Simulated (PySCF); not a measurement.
**Geometry relaxation of C2H12Si4**

The run: geometry relaxation of C2H12Si4, SMILES C=C[Si]([SiH3])([SiH3])[SiH3]. Method and program: PBE0-D3(BJ)/def2-SVP geometry optimisation, gas phase (PySCF 2.14.0).

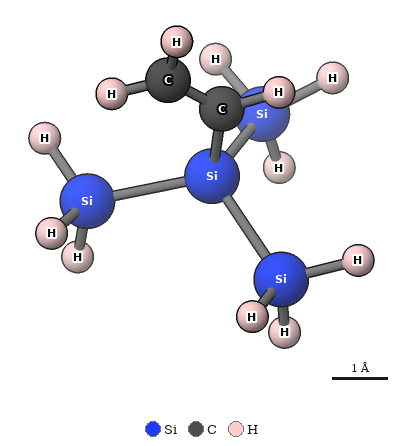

*The input geometry (ball-and-stick view, seen at a tilt).*

**Input**
```
{"job": {"xc": "PBE0", "basis": "def2-SVP", "d3": "d3bj", "grid": 2, "kind": "geom", "shake": 0.01}, "charge": 0, "multiplicity": 1}
Si    -1.174545    -0.565612     2.092626
Si    -0.230440     0.088485     0.050618
Si    -0.913268     2.233036    -0.624556
Si    -0.474363    -1.520831    -1.613700
C      1.625133     0.252022     0.420791
C      2.592033    -0.439472    -0.136106
H     -2.634383    -0.323923     2.061440
H     -0.673638     0.217996     3.234607
H     -0.995408    -1.950046     2.429640
H     -2.346867     2.279337    -0.806399
H     -0.589383     3.267779     0.381918
H     -0.278277     2.679876    -1.866246
H      0.190025    -1.232005    -2.861271
H     -0.111651    -2.862535    -1.182942
H     -1.927230    -1.637301    -1.977714
H      1.905319     1.008653     1.186210
H      3.640800    -0.302928     0.113525
H      2.377370    -1.186889    -0.876525
```

The first line tells a small driver script what to run in PySCF; the rest is the geometry in Å.

Launched with:
```bash
OMP_NUM_THREADS=1 python <driver script> task.json out
```

**The program's output**
```
step   0  E = -1240.36055406  max force = 0.025983
step   1  E = -1240.37055144  max force = 0.002920
step   2  E = -1240.37084206  max force = 0.001334
step   3  E = -1240.37091781  max force = 0.001910
step   4  E = -1240.37098169  max force = 0.001095
step   5  E = -1240.37102502  max force = 0.000801
step   6  E = -1240.37106544  max force = 0.001369
step   7  E = -1240.37108853  max force = 0.000424
step   8  E = -1240.37110455  max force = 0.000570
step   9  E = -1240.37112326  max force = 0.000911
step  10  E = -1240.37114466  max force = 0.001051
step  11  E = -1240.37115524  max force = 0.000558
step  12  E = -1240.37115809  max force = 0.000138
optimisation converged
```

**Trajectory as extended XYZ (Å, eV, eV/Å), 13 frames, from step=0 to step=12**
```
18
Properties=species:S:1:pos:R:3:forces:R:3 step=0 energy=-33751.92984
Si   -1.1745   -0.5656    2.0926   -0.5522   0.8685  -0.3493
Si   -0.2304    0.0885    0.0506    0.8646   0.1741   0.2051
Si   -0.9133    2.2330   -0.6246    0.3252  -0.1931   0.3967
Si   -0.4744   -1.5208   -1.6137   -1.3361   0.1210   0.2618
C     1.6251    0.2520    0.4208   -1.0795   1.2159   1.0152
C     2.5920   -0.4395   -0.1361    0.8601  -0.4028  -0.2819
H    -2.6344   -0.3239    2.0614   -0.3651   0.0417  -0.0673
H    -0.6736    0.2180    3.2346    0.3322   0.3517   0.2118
H    -0.9954   -1.9501    2.4296    0.3008  -1.2004   0.0867
H    -2.3469    2.2793   -0.8064   -1.0128  -0.0304  -0.1681
H    -0.5894    3.2678    0.3819    0.1596   0.0897   0.3705
H    -0.2783    2.6799   -1.8662    0.3239  -0.0219  -0.5580
H     0.1900   -1.2320   -2.8613    0.6829   0.3539  -0.7903
H    -0.1116   -2.8625   -1.1829    0.3982  -0.6589   0.3695
H    -1.9272   -1.6373   -1.9777   -0.0092   0.1123   0.0900
H     1.9053    1.0087    1.1862   -0.1447  -0.2511  -0.2667
H     3.6408   -0.3029    0.1135    0.2960   0.0604   0.1058
H     2.3774   -1.1869   -0.8765   -0.0439  -0.6304  -0.6314
18
Properties=species:S:1:pos:R:3:forces:R:3 step=1 energy=-33752.20188
Si   -1.2605   -0.5078    2.0507    0.0891   0.1336  -0.0371
Si   -0.1455    0.1021    0.0742   -0.0721   0.0002  -0.0071
Si   -0.9505    2.1998   -0.6036    0.1501  -0.0114   0.0133
Si   -0.5375   -1.5096   -1.5825    0.0410   0.0530   0.1010
C     1.6975    0.2517    0.4339   -0.0900  -0.0851  -0.0593
C     2.6634   -0.4688   -0.1477   -0.0399  -0.0120  -0.0179
H    -2.7365   -0.2778    1.9808    0.0045   0.0107  -0.0568
H    -0.7016    0.3189    3.1673   -0.0327  -0.0371   0.0368
H    -1.0140   -1.9493    2.3287    0.0145  -0.1242   0.0880
H    -2.4288    2.2055   -0.7984   -0.0762  -0.0493   0.0010
H    -0.6063    3.2069    0.4504   -0.0045   0.0241  -0.0339
H    -0.2926    2.5894   -1.8891   -0.0094   0.0527  -0.0011
H     0.2190   -1.1547   -2.8184    0.0407  -0.0293  -0.0855
H    -0.0948   -2.8518   -1.0955    0.0264  -0.0336  -0.0318
H    -1.9898   -1.5804   -1.9121   -0.0781   0.0188   0.0018
H     1.9923    0.9917    1.1852    0.0267   0.0923   0.0935
H     3.7195   -0.3312    0.1094    0.0024  -0.0026  -0.0034
H     2.4487   -1.2295   -0.9073    0.0075  -0.0007  -0.0014
18
Properties=species:S:1:pos:R:3:forces:R:3 step=2 energy=-33752.20979
Si   -1.2515   -0.5068    2.0549    0.0316   0.0183  -0.0140
Si   -0.1380    0.1056    0.0789   -0.0686   0.0297   0.0271
Si   -0.9437    2.2010   -0.6050    0.0313  -0.0064  -0.0019
Si   -0.5241   -1.5046   -1.5806   -0.0127   0.0204   0.0132
C     1.6991    0.2564    0.4434   -0.0291  -0.0397  -0.0239
C     2.6478   -0.4751   -0.1524    0.0463   0.0316   0.0302
H    -2.7257   -0.2786    1.9517   -0.0079  -0.0009  -0.0287
H    -0.7213    0.3205    3.1848   -0.0140  -0.0155   0.0126
H    -1.0111   -1.9523    2.3549    0.0049  -0.0017   0.0290
H    -2.4262    2.1791   -0.7978   -0.0111  -0.0239   0.0024
H    -0.6153    3.2201    0.4418   -0.0027   0.0118  -0.0140
H    -0.2960    2.6056   -1.8919   -0.0065   0.0171   0.0058
H     0.2275   -1.1581   -2.8271    0.0003  -0.0188  -0.0100
H    -0.0812   -2.8525   -1.1047    0.0104  -0.0037  -0.0196
H    -1.9833   -1.5683   -1.9019    0.0021   0.0128   0.0132
H     2.0019    0.9962    1.1980    0.0116  -0.0253  -0.0198
H     3.7090   -0.3532    0.0916    0.0093  -0.0077  -0.0041
H     2.4142   -1.2297   -0.9124    0.0047   0.0018   0.0025
18
Properties=species:S:1:pos:R:3:forces:R:3 step=3 energy=-33752.21185
Si   -1.2464   -0.5055    2.0548   -0.0177  -0.0548   0.0146
Si   -0.1345    0.1033    0.0779    0.0626  -0.0202  -0.0056
Si   -0.9399    2.1981   -0.6074   -0.0399   0.0079  -0.0094
Si   -0.5391   -1.4999   -1.5832   -0.0346  -0.0081  -0.0420
C     1.7044    0.2432    0.4375    0.0982   0.0610   0.0750
C     2.6761   -0.4720   -0.1416   -0.0484  -0.0293  -0.0400
H    -2.7185   -0.2762    1.9194   -0.0058  -0.0085  -0.0068
H    -0.7404    0.3211    3.1955   -0.0006   0.0098  -0.0073
H    -1.0151   -1.9520    2.3763    0.0016   0.0643  -0.0202
H    -2.4258    2.1507   -0.7894    0.0311  -0.0046   0.0039
H    -0.6194    3.2291    0.4295   -0.0030  -0.0010   0.0045
H    -0.3091    2.6141   -1.8991   -0.0015  -0.0130   0.0048
H     0.1978   -1.1650   -2.8445   -0.0206   0.0019   0.0365
H    -0.1020   -2.8569   -1.1256   -0.0028   0.0147  -0.0005
H    -2.0057   -1.5441   -1.8820    0.0324  -0.0017   0.0077
H     2.0002    0.9832    1.1961   -0.0258  -0.0238  -0.0204
H     3.7321   -0.3372    0.1184   -0.0171   0.0152   0.0145
H     2.4673   -1.2288   -0.9065   -0.0080  -0.0096  -0.0093
18
Properties=species:S:1:pos:R:3:forces:R:3 step=4 energy=-33752.21359
Si   -1.2478   -0.5030    2.0532   -0.0263  -0.0169   0.0035
Si   -0.1273    0.1057    0.0819    0.0563   0.0056   0.0157
Si   -0.9404    2.1962   -0.6061   -0.0235   0.0040  -0.0017
Si   -0.5341   -1.4961   -1.5797   -0.0161  -0.0035  -0.0175
C     1.7120    0.2460    0.4436    0.0036  -0.0062  -0.0012
C     2.6707   -0.4773   -0.1464    0.0045   0.0065   0.0049
H    -2.7204   -0.2819    1.9055   -0.0001  -0.0089  -0.0021
H    -0.7533    0.3290    3.1950   -0.0034   0.0107  -0.0049
H    -1.0107   -1.9452    2.3785    0.0056   0.0212  -0.0078
H    -2.4247    2.1382   -0.7892    0.0102  -0.0006   0.0003
H    -0.6273    3.2310    0.4294   -0.0031  -0.0010   0.0024
H    -0.3110    2.6122   -1.8979    0.0010  -0.0070  -0.0013
H     0.1997   -1.1591   -2.8405   -0.0073   0.0060   0.0114
H    -0.0959   -2.8529   -1.1251   -0.0003   0.0040   0.0022
H    -1.9997   -1.5393   -1.8752    0.0033  -0.0019   0.0032
H     2.0136    0.9821    1.2020   -0.0033  -0.0092  -0.0042
H     3.7285   -0.3495    0.1092    0.0023  -0.0063  -0.0061
H     2.4501   -1.2307   -0.9119   -0.0033   0.0033   0.0032
18
Properties=species:S:1:pos:R:3:forces:R:3 step=5 energy=-33752.21477
Si   -1.2516   -0.4987    2.0499   -0.0218   0.0146  -0.0052
Si   -0.1149    0.1087    0.0880    0.0412   0.0198   0.0263
Si   -0.9414    2.1924   -0.6045   -0.0017   0.0010   0.0030
Si   -0.5311   -1.4893   -1.5748   -0.0051   0.0001   0.0027
C     1.7248    0.2459    0.4506   -0.0255  -0.0328  -0.0292
C     2.6734   -0.4827   -0.1488    0.0109  -0.0043  -0.0045
H    -2.7241   -0.2934    1.8797    0.0029  -0.0078   0.0010
H    -0.7799    0.3448    3.1929   -0.0071   0.0097  -0.0026
H    -1.0039   -1.9346    2.3852    0.0082  -0.0152   0.0047
H    -2.4239    2.1170   -0.7883   -0.0066   0.0021  -0.0025
H    -0.6402    3.2340    0.4277   -0.0027  -0.0005   0.0004
H    -0.3153    2.6084   -1.8977    0.0018  -0.0006  -0.0043
H     0.1954   -1.1487   -2.8373    0.0025   0.0073  -0.0098
H    -0.0922   -2.8477   -1.1268    0.0007  -0.0037   0.0025
H    -1.9979   -1.5285   -1.8609   -0.0103  -0.0023   0.0006
H     2.0318    0.9769    1.2106    0.0088   0.0041   0.0084
H     3.7354   -0.3695    0.0960   -0.0003   0.0093   0.0087
H     2.4374   -1.2300   -0.9155    0.0040  -0.0009  -0.0003
18
Properties=species:S:1:pos:R:3:forces:R:3 step=6 energy=-33752.21587
Si   -1.2571   -0.4923    2.0447   -0.0069   0.0282  -0.0099
Si   -0.0964    0.1111    0.0958    0.0109   0.0170   0.0193
Si   -0.9408    2.1859   -0.6029    0.0177  -0.0017   0.0040
Si   -0.5350   -1.4791   -1.5691    0.0026   0.0036   0.0155
C     1.7439    0.2385    0.4562   -0.0704  -0.0420  -0.0446
C     2.6867   -0.4912   -0.1510    0.0356   0.0260   0.0280
H    -2.7283   -0.3131    1.8374    0.0027  -0.0059   0.0040
H    -0.8246    0.3718    3.1879   -0.0094   0.0080  -0.0014
H    -0.9933   -1.9192    2.4007    0.0086  -0.0332   0.0126
H    -2.4216    2.0849   -0.7852   -0.0149   0.0053  -0.0041
H    -0.6560    3.2382    0.4230   -0.0014  -0.0003   0.0000
H    -0.3223    2.6027   -1.8995    0.0017   0.0037  -0.0042
H     0.1763   -1.1342   -2.8383    0.0068   0.0061  -0.0203
H    -0.0970   -2.8420   -1.1344    0.0008  -0.0071   0.0020
H    -2.0058   -1.5082   -1.8350   -0.0119  -0.0043  -0.0022
H     2.0564    0.9626    1.2202    0.0131   0.0066   0.0091
H     3.7477   -0.3782    0.0982    0.0124  -0.0185  -0.0169
H     2.4491   -1.2331   -0.9225    0.0022   0.0085   0.0091
18
Properties=species:S:1:pos:R:3:forces:R:3 step=7 energy=-33752.21650
Si   -1.2607   -0.4894    2.0428    0.0051   0.0126  -0.0052
Si   -0.0886    0.1119    0.0996   -0.0137   0.0053   0.0051
Si   -0.9388    2.1836   -0.6027    0.0170  -0.0007   0.0019
Si   -0.5375   -1.4748   -1.5666    0.0057   0.0036   0.0094
C     1.7512    0.2338    0.4587   -0.0218  -0.0167  -0.0154
C     2.6948   -0.4935   -0.1502    0.0083   0.0043   0.0031
H    -2.7311   -0.3290    1.8166    0.0002  -0.0049   0.0019
H    -0.8527    0.3894    3.1838   -0.0076   0.0056  -0.0012
H    -0.9847   -1.9112    2.4138    0.0059  -0.0152   0.0086
H    -2.4193    2.0737   -0.7860   -0.0077   0.0047  -0.0029
H    -0.6616    3.2403    0.4207   -0.0001  -0.0006   0.0005
H    -0.3224    2.6010   -1.9002    0.0013   0.0025  -0.0012
H     0.1656   -1.1269   -2.8404    0.0025   0.0024  -0.0106
H    -0.0992   -2.8400   -1.1388    0.0010  -0.0036   0.0006
H    -2.0104   -1.5010   -1.8225   -0.0066  -0.0037  -0.0019
H     2.0650    0.9548    1.2255    0.0064   0.0044   0.0061
H     3.7570   -0.3857    0.0964    0.0020  -0.0007  -0.0006
H     2.4550   -1.2318   -0.9244    0.0022   0.0006   0.0016
18
Properties=species:S:1:pos:R:3:forces:R:3 step=8 energy=-33752.21693
Si   -1.2636   -0.4882    2.0425    0.0107  -0.0052   0.0016
Si   -0.0866    0.1114    0.1014   -0.0293  -0.0075  -0.0090
Si   -0.9346    2.1836   -0.6034    0.0088   0.0017   0.0001
Si   -0.5403   -1.4736   -1.5658    0.0019   0.0023  -0.0006
C     1.7526    0.2292    0.4595    0.0176   0.0068   0.0112
C     2.6990   -0.4946   -0.1496   -0.0089  -0.0045  -0.0077
H    -2.7341   -0.3482    1.8044   -0.0019  -0.0044  -0.0014
H    -0.8769    0.4062    3.1788   -0.0039   0.0029  -0.0014
H    -0.9730   -1.9044    2.4286    0.0032   0.0076   0.0018
H    -2.4154    2.0745   -0.7897    0.0022   0.0028  -0.0011
H    -0.6599    3.2411    0.4199    0.0013  -0.0011   0.0011
H    -0.3161    2.6010   -1.9001    0.0013  -0.0004   0.0019
H     0.1566   -1.1229   -2.8431   -0.0023  -0.0012   0.0026
H    -0.0998   -2.8397   -1.1424    0.0016   0.0014  -0.0008
H    -2.0148   -1.5010   -1.8158    0.0024  -0.0020  -0.0003
H     2.0666    0.9480    1.2288   -0.0022  -0.0008  -0.0003
H     3.7608   -0.3863    0.0984   -0.0029   0.0041   0.0042
H     2.4616   -1.2308   -0.9263    0.0002  -0.0026  -0.0020
18
Properties=species:S:1:pos:R:3:forces:R:3 step=9 energy=-33752.21744
Si   -1.2682   -0.4870    2.0428    0.0113  -0.0170   0.0083
Si   -0.0877    0.1102    0.1032   -0.0361  -0.0172  -0.0207
Si   -0.9270    2.1852   -0.6046   -0.0009   0.0049  -0.0005
Si   -0.5431   -1.4737   -1.5652   -0.0028   0.0000  -0.0090
C     1.7512    0.2238    0.4613    0.0469   0.0238   0.0299
C     2.6997   -0.4958   -0.1496   -0.0209  -0.0103  -0.0142
H    -2.7390   -0.3807    1.7905   -0.0027  -0.0039  -0.0046
H    -0.9120    0.4316    3.1698    0.0004  -0.0001  -0.0010
H    -0.9520   -1.8924    2.4516    0.0006   0.0248  -0.0044
H    -2.4079    2.0829   -0.7976    0.0101   0.0002   0.0006
H    -0.6531    3.2413    0.4202    0.0026  -0.0014   0.0013
H    -0.3015    2.6012   -1.8985    0.0014  -0.0030   0.0038
H     0.1469   -1.1184   -2.8457   -0.0050  -0.0039   0.0131
H    -0.0968   -2.8395   -1.1461    0.0026   0.0055  -0.0017
H    -2.0187   -1.5064   -1.8096    0.0092   0.0004   0.0015
H     2.0656    0.9396    1.2338   -0.0093  -0.0050  -0.0053
H     3.7612   -0.3876    0.0997   -0.0059   0.0071   0.0071
H     2.4643   -1.2290   -0.9298   -0.0015  -0.0046  -0.0043
18
Properties=species:S:1:pos:R:3:forces:R:3 step=10 energy=-33752.21803
Si   -1.2752   -0.4854    2.0435    0.0064  -0.0184   0.0124
Si   -0.0923    0.1082    0.1048   -0.0282  -0.0205  -0.0259
Si   -0.9147    2.1886   -0.6066   -0.0087   0.0074   0.0003
Si   -0.5456   -1.4753   -1.5646   -0.0065  -0.0026  -0.0128
C     1.7465    0.2175    0.4648    0.0541   0.0286   0.0343
C     2.6955   -0.4978   -0.1503   -0.0231  -0.0112  -0.0138
H    -2.7458   -0.4329    1.7729   -0.0022  -0.0029  -0.0060
H    -0.9639    0.4689    3.1541    0.0041  -0.0027  -0.0001
H    -0.9177   -1.8707    2.4863   -0.0018   0.0294  -0.0081
H    -2.3950    2.1008   -0.8115    0.0129  -0.0024   0.0018
H    -0.6396    3.2407    0.4221    0.0031  -0.0014   0.0008
H    -0.2754    2.6012   -1.8949    0.0012  -0.0042   0.0039
H     0.1362   -1.1131   -2.8478   -0.0047  -0.0050   0.0171
H    -0.0884   -2.8390   -1.1500    0.0029   0.0070  -0.0019
H    -2.0221   -1.5185   -1.8034    0.0114   0.0028   0.0027
H     2.0614    0.9287    1.2415   -0.0122  -0.0064  -0.0073
H     3.7569   -0.3905    0.1003   -0.0062   0.0067   0.0070
H     2.4612   -1.2264   -0.9351   -0.0024  -0.0043  -0.0045
18
Properties=species:S:1:pos:R:3:forces:R:3 step=11 energy=-33752.21831
Si   -1.2799   -0.4842    2.0439    0.0002  -0.0076   0.0079
Si   -0.0978    0.1067    0.1046   -0.0102  -0.0127  -0.0174
Si   -0.9065    2.1917   -0.6079   -0.0074   0.0056   0.0016
Si   -0.5459   -1.4777   -1.5648   -0.0051  -0.0027  -0.0075
C     1.7414    0.2151    0.4676    0.0287   0.0159   0.0186
C     2.6890   -0.4991   -0.1508   -0.0118  -0.0061  -0.0061
H    -2.7497   -0.4668    1.7646   -0.0009  -0.0016  -0.0037
H    -0.9945    0.4912    3.1431    0.0035  -0.0024   0.0004
H    -0.8948   -1.8545    2.5070   -0.0013   0.0156  -0.0050
H    -2.3861    2.1157   -0.8212    0.0072  -0.0023   0.0014
H    -0.6285    3.2395    0.4243    0.0020  -0.0008   0.0000
H    -0.2564    2.6011   -1.8917    0.0004  -0.0025   0.0017
H     0.1333   -1.1115   -2.8477   -0.0016  -0.0029   0.0098
H    -0.0802   -2.8386   -1.1510    0.0018   0.0040  -0.0009
H    -2.0219   -1.5289   -1.8026    0.0063   0.0026   0.0018
H     2.0562    0.9236    1.2465   -0.0073  -0.0034  -0.0040
H     3.7504   -0.3932    0.1002   -0.0032   0.0031   0.0035
H     2.4538   -1.2249   -0.9379   -0.0015  -0.0019  -0.0020
18
Properties=species:S:1:pos:R:3:forces:R:3 step=12 energy=-33752.21839
Si   -1.2811   -0.4835    2.0437   -0.0019   0.0006   0.0017
Si   -0.1003    0.1063    0.1033    0.0007  -0.0042  -0.0071
Si   -0.9050    2.1930   -0.6084   -0.0026   0.0019   0.0018
Si   -0.5450   -1.4793   -1.5655   -0.0018  -0.0013  -0.0014
C     1.7391    0.2158    0.4686    0.0045   0.0030   0.0039
C     2.6855   -0.4996   -0.1501   -0.0016  -0.0014  -0.0001
H    -2.7510   -0.4728    1.7642    0.0000  -0.0005  -0.0011
H    -0.9980    0.4951    3.1405    0.0011  -0.0006   0.0002
H    -0.8899   -1.8504    2.5094   -0.0001   0.0026  -0.0008
H    -2.3841    2.1207   -0.8233    0.0013  -0.0008   0.0005
H    -0.6246    3.2387    0.4253    0.0009  -0.0001  -0.0002
H    -0.2518    2.6011   -1.8910   -0.0002  -0.0004  -0.0001
H     0.1359   -1.1130   -2.8469    0.0004  -0.0008   0.0021
H    -0.0771   -2.8388   -1.1501    0.0003   0.0009   0.0000
H    -2.0203   -1.5323   -1.8050    0.0014   0.0012   0.0004
H     2.0531    0.9241    1.2476   -0.0017  -0.0002  -0.0006
H     3.7469   -0.3944    0.1010   -0.0006   0.0003   0.0007
H     2.4494   -1.2252   -0.9372   -0.0003   0.0000   0.0000
```

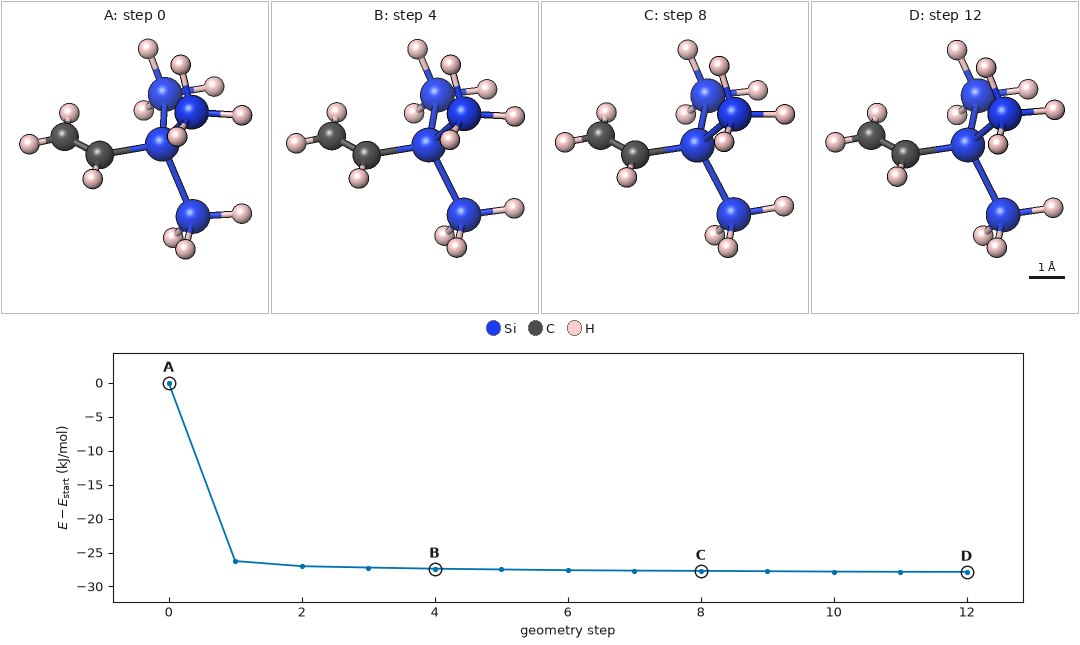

*Frames of the relaxation (ball-and-stick view, seen at a tilt) above the curves, on which the letters mark them (steps are counted from 0).*

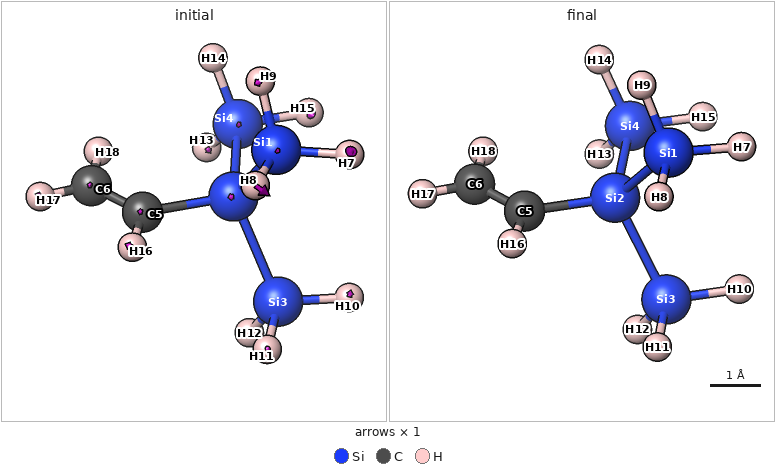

*Before (left) and after (right) the relaxation, at one scale (ball-and-stick view, seen at a tilt). The pink arrows give the displacements, at true length.*

H8 moves most after the best rigid fit: 0.39 Å. By element the largest moves are H 0.39 Å, Si 0.14 Å, C 0.13 Å. Among the contacts that change: Si1–H9 1.436 → 1.496 Å, Si3–H10 1.446 → 1.496 Å, Si3–H12 1.464 → 1.496 Å, C5–C6 1.313 → 1.338 Å. Among the angles that change: Si1–Si2–C5 104.4° → 110.3°, Si1–Si2–Si3 112.8° → 107.6°, Si3–Si2–C5 105.1° → 110.1°. After 12 geometry steps the energy has fallen by 27.8 kJ/mol. The largest force component goes from 1.3 to 0.0071 eV/Å. (Atoms are counted from 1 in the order of the input.)

**Key numbers**

| quantity | value |
| --- | --- |
| outcome | converged |
| total energy | −1240.371158 hartree |
| dipole moment | 0.95 D |
| point group | C1 |
| hardware | 1 CPU thread, shared host |
| wall time | 2.4 min |
| peak memory | 0.82 GiB |

Hardware used: one thread of Intel Xeon 6975P-C. The machine was shared with other jobs.
